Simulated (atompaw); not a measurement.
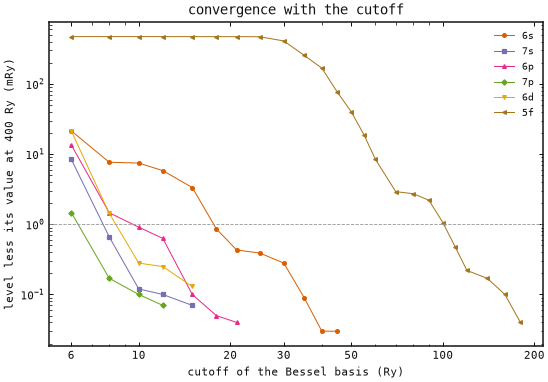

The pseudo-atom Hamiltonian at the reference potential is diagonalised in spherical Bessel functions (20 bohr box) up to the cutoff. Curves: distance of each valence level from its value at 400 Ry.

Input of atompaw 4.2.0.5:

```
Pa 91
GGA-PBE scalarrelativistic loggrid 2001 logderivrange -6 5 276
7 7 6 5 0 0
7 1 0
6 2 2
5 3 1
0 0 0
c
c
c
c
c
v
v
c
c
c
c
v
v
c
c
c
v
c
v
3
3.00 2.35 2.35 2.70
n
n
y
0.45
n
y
0.05
n
custom polynom gramschmidtortho besselshape
4 -0.5 troulliermartins
1.85
2.40
3.00
3.00
3.00
3.00
1.30
1.30
```

Launched with:
```bash
atompaw < Pa.input > Pa.log
```

Functional and relativity: PBE, scalar-relativistic.

From which cutoff is the occupation-weighted sum of levels good to 10 mRy, and to 1 mRy?

Answer. 60 Ry and 110 Ry, on the ladder of cutoffs that was run.

At which cutoff does each level come within 1 mRy for good?

Answer. 6s: 18 Ry; 7s: 8 Ry; 6p: 10 Ry; 7p: 8 Ry; 6d: 10 Ry; 5f: 110 Ry.

Which occupied shell is the hardest?

Answer. 5f: its level needs 110 Ry to come within 1 mRy, against 18 Ry for 6s.

Timing: the atompaw run behind this took 10 s of wall time on one thread (processor not recorded).
